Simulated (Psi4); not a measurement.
**LiH (SMILES [LiH]) at revPBE/cc-pVTZ**

Aim: the energy change on altering one bond length of LiH at revPBE/cc-pVTZ, from 2 runs. Input form: a Python script.

The calculation is run with Psi4 1.11.

## Step 1: The structure to begin with

The species is LiH (2 atoms), meant as a singlet with charge 0. As SMILES, `[LiH]`. The bond length is the measured one.

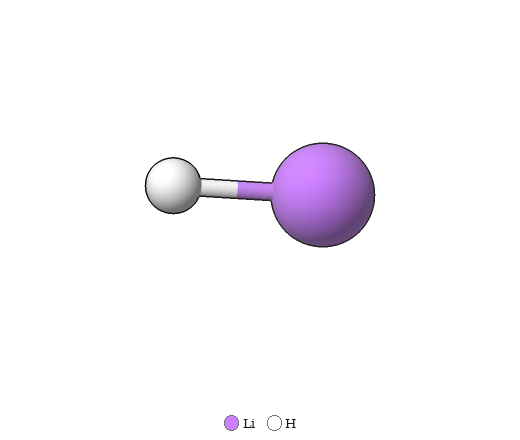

Viewed from a chosen angle; lithium purple, hydrogen white.

## Step 2: Energy and forces at revPBE/cc-pVTZ

The input, hli.py:

```python
import psi4

psi4.set_memory(1600000000)
psi4.set_num_threads(1)
psi4.set_output_file('output.dat', False)

geom = psi4.geometry("""
0 1
Li     0.000000     0.000000     0.000000
H      0.000000     0.000000     1.595700
symmetry c1
""")

psi4.set_options({
    'reference': 'rks',
    'puream': True,
    'e_convergence': 1e-09,
    'd_convergence': 1e-08,
    'scf_type': 'pk',
    'dft_radial_points': 99,
    'dft_spherical_points': 590,
})

e_tot = psi4.gradient('revpbe/cc-pVTZ', molecule=geom)
print('gradient / Eh bohr^-1')
print(e_tot.np.round(6))
for k, v in sorted(psi4.core.scalar_variables().items()):
    print(f'{k:45s} {v:18.10f}')
```

Command:

```bash
$ python hli.py
```

output.dat:

```text
[...]
  Running in c1 symmetry.
[...]
  Nuclear repulsion =    0.994881012727956
[...]
  Multiplicity = 1
[...]
  Nalpha       = 2
  Nbeta        = 2
[...]
    Number of basis functions: 44
[...]
   @RKS iter   1:    -8.01305811706815   -1.13923e-01   5.18848e-03 DIIS/ADIIS
[...]
   @RKS iter   9:    -8.07447605034116   -9.51061e-12   6.59826e-09 DIIS
[...]
    Orbital Energies [Eh]
    ---------------------
    Doubly Occupied:
       1A     -1.869807     2A     -0.159478
    Virtual:
       3A     -0.060194     4A     -0.016331     5A     -0.016331
       6A      0.032046     7A      0.060828     8A      0.060828
       9A      0.062289    10A      0.112351    11A      0.135794
      12A      0.135794    13A      0.139851    14A      0.139851
      15A      0.214272    16A      0.313573    17A      0.315381
      18A      0.315381    19A      0.416402    20A      0.416402
      21A      0.423046    22A      0.434360    23A      0.434360
      24A      0.437926    25A      0.437926    26A      0.526548
[...]
  @RKS Final Energy:    -8.07447605034116
   => Energetics <=
    Nuclear Repulsion Energy =              0.9948810127279565
    One-Electron Energy =                 -12.4559354667207032
    Two-Electron Energy =                   5.6096808423531375
    DFT Exchange-Correlation Energy =      -2.2231024387015554
    Empirical Dispersion Energy =           0.0000000000000000
    VV10 Nonlocal Energy =                  0.0000000000000000
    Total Energy =                         -8.0744760503411648
[...]
 Multipole Moments:
 ------------------------------------------------------------------------------------
     Multipole            Electronic (a.u.)      Nuclear  (a.u.)        Total (a.u.)
 ------------------------------------------------------------------------------------
 L = 1.  Multiply by 2.5417464519 to convert [e a0] to [Debye]
 Dipole X            :         -0.0000000            0.0000000           -0.0000000
 Dipole Y            :          0.0000000            0.0000000            0.0000000
 Dipole Z            :         -3.7068782            1.5004326           -2.2064456
 Magnitude           :                                                    2.2064456
[...]
  -Total Gradient:
     Atom            X                  Y                   Z
    ------   -----------------  -----------------  -----------------
       1       -0.000000000000     0.000000000000     0.001871636137
       2       -0.000000000000     0.000000000000    -0.001871650770
[...]
```

Standard output:

```text
gradient / Eh bohr^-1
[[-0.        0.        0.001872]
 [-0.        0.       -0.001872]]
CURRENT ENERGY                                     -8.0744760503
CURRENT REFERENCE ENERGY                           -8.0744760503
DD SOLVATION ENERGY                                 0.0000000000
DFT FUNCTIONAL TOTAL ENERGY                        -8.0744760503
DFT TOTAL ENERGY                                   -8.0744760503
DFT VV10 ENERGY                                     0.0000000000
DFT XC ENERGY                                      -2.2231024387
GRID ELECTRONS ALPHA                                2.0000001663
GRID ELECTRONS BETA                                 2.0000001663
GRID ELECTRONS TOTAL                                4.0000003326
NUCLEAR REPULSION ENERGY                            0.9948810127
ONE-ELECTRON ENERGY                               -12.4559354667
PCM POLARIZATION ENERGY                             0.0000000000
PE ENERGY                                           0.0000000000
SCF ITERATION ENERGY                               -8.0744760503
SCF ITERATIONS                                      9.0000000000
SCF TOTAL ENERGY                                   -8.0744760503
TWO-ELECTRON ENERGY                                 5.6096808424
XC GRID RADIAL POINTS                              99.0000000000
XC GRID SPHERICAL POINTS                          590.0000000000
XC GRID TOTAL POINTS                           113145.0000000000
```

It took 5.4 s on 1 thread of AMD EPYC 7R43 (Zen 3), shared host; peak memory 0.47 GiB.

## Step 3: The distorted shape

The input, hli.py:

```python
import psi4

psi4.set_memory(1600000000)
psi4.set_num_threads(1)
psi4.core.set_output_file('output.dat', False)

mol = psi4.geometry("""
Li
H 1 2.8723
symmetry c1
""")

psi4.set_options({
    'basis': 'cc-pVTZ',
    'puream': True,
    'e_convergence': 1e-09,
    'd_convergence': 1e-08,
    'scf_type': 'pk',
    'dft_radial_points': 99,
    'dft_spherical_points': 590,
})

E, wfn = psi4.gradient('revpbe', return_wfn=True)
psi4.oeprop(wfn, 'DIPOLE', 'LOWDIN_CHARGES', 'MAYER_INDICES')
print('gradient / Eh bohr^-1')
print(E.np.round(6))
print(f'energy = {wfn.energy():.10f} Eh')
```

Command:

```bash
$ python hli.py
```

output.dat:

```text
[...]
  Running in c1 symmetry.
[...]
  Nuclear repulsion =    0.552703976607597
[...]
  Multiplicity = 1
[...]
  Nalpha       = 2
  Nbeta        = 2
[...]
    Number of basis functions: 44
[...]
   @RKS iter   1:    -7.93452189290905   -4.65167e-02   4.93663e-03 ADIIS/DIIS
[...]
   @RKS iter  14:    -8.02093788461995   -1.69642e-12   2.99815e-10 DIIS
[...]
    Orbital Energies [Eh]
    ---------------------
    Doubly Occupied:
       1A     -1.951194     2A     -0.142626
    Virtual:
       3A     -0.101294     4A     -0.041085     5A     -0.041085
       6A     -0.000121     7A      0.036227     8A      0.040930
       9A      0.040930    10A      0.057788    11A      0.115256
      12A      0.115256    13A      0.117811    14A      0.117811
      15A      0.164611    16A      0.277558    17A      0.277558
      18A      0.286471    19A      0.362552    20A      0.388920
      21A      0.388920    22A      0.407328    23A      0.407328
      24A      0.407445    25A      0.407445    26A      0.489143
[...]
  @RKS Final Energy:    -8.02093788461995
   => Energetics <=
    Nuclear Repulsion Energy =              0.5527039766075966
    One-Electron Energy =                 -11.3968704411631840
    Two-Electron Energy =                   4.9583420113274048
    DFT Exchange-Correlation Energy =      -2.1351134313917677
    Empirical Dispersion Energy =           0.0000000000000000
    VV10 Nonlocal Energy =                  0.0000000000000000
    Total Energy =                         -8.0209378846199506
[...]
  -Total Gradient:
     Atom            X                  Y                   Z
    ------   -----------------  -----------------  -----------------
       1       -0.000000000000     0.000000000000    -0.023024589035
       2       -0.000000000000     0.000000000000     0.023024639678
[...]
 Multipole Moments:
 ------------------------------------------------------------------------------------
     Multipole            Electronic (a.u.)      Nuclear  (a.u.)        Total (a.u.)
 ------------------------------------------------------------------------------------
 L = 1.  Multiply by 2.5417464519 to convert [e a0] to [Debye]
 Dipole X            :          0.0000000            0.0000000            0.0000000
 Dipole Y            :          0.0000000            0.0000000            0.0000000
 Dipole Z            :         -5.5976121            2.7008162           -2.8967959
 Magnitude           :                                                    2.8967959
[...]
```

Standard output:

```text
gradient / Eh bohr^-1
[[-0.        0.       -0.023025]
 [-0.        0.        0.023025]]
energy = -8.0209378846 Eh
```

Wall time 6.6 s (1 thread of AMD EPYC 7R43 (Zen 3), shared host); peak memory 0.46 GiB.

## Step 4: What came out

At revPBE/cc-pVTZ:

```
                                                          quantity        value
                                         first shape: total energy  -8.07448 Eh
                                        first shape: dipole moment       5.61 D
                                          first shape: HOMO energy     -4.34 eV
                                          first shape: LUMO energy     -1.64 eV
                                        first shape: HOMO–LUMO gap      2.70 eV
                             first shape: largest force on an atom   0.096 eV/Å
                                     distorted shape: total energy  -8.02094 Eh
                                    distorted shape: dipole moment       7.36 D
                                      distorted shape: HOMO energy     -3.88 eV
                                      distorted shape: LUMO energy     -2.76 eV
                                    distorted shape: HOMO–LUMO gap      1.12 eV
                         distorted shape: largest force on an atom   1.184 eV/Å
energy change with the Li1–H2 bond stretched from 1.596 to 2.872 Å     1.457 eV
```

One bond (distorted shape) is far stretched, which a spin-restricted single reference describes badly; a broken-symmetry solution may lie lower. With the Li1–H2 bond stretched from 1.596 to 2.872 Å the energy rises by 1.46 eV (141 kJ/mol). The first shape isn't relaxed at this level, so the change isn't measured from a minimum. A restricted reference can't describe the breaking bond well at this length.
